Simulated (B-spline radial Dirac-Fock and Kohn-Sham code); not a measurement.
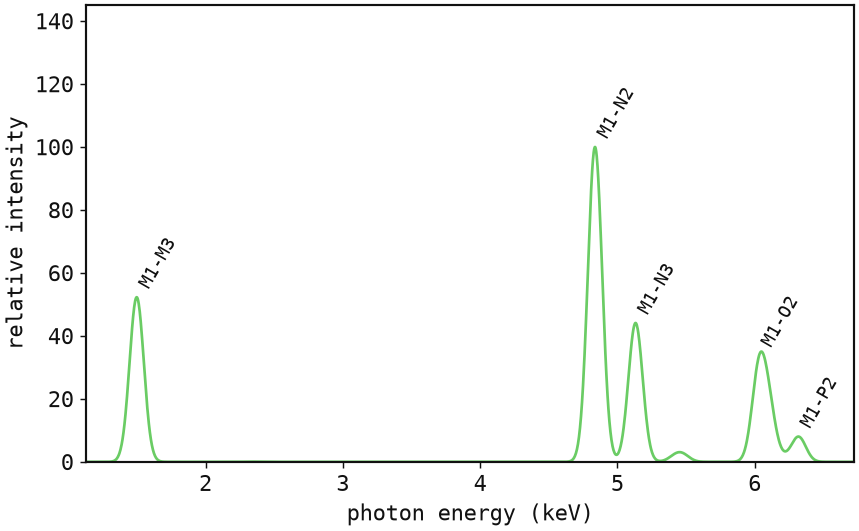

X-ray emission lines that fill an M1 (3s) hole, broadened by a Gaussian of 120 eV full width, as by a silicon detector. Multiplet splitting by the open shell is left out. Species: curium in charge state +1 (Cm⁺), configuration [Rn] 5f7 7s1 7p1, which is not the ground configuration. Level of theory: independent-particle rates on relativistic LDA orbitals of the hole state (multipoles to L = 3), energies from Dirac–Fock ΔSCF; calculated with a radial B-spline solver. Widths ruled by Coster–Kronig decay come out up to twice the measured ones in this model.

**What multipole carries the M1-N5 line?**

E2; it is forbidden as an electric dipole and holds 0.79 % of the emission.
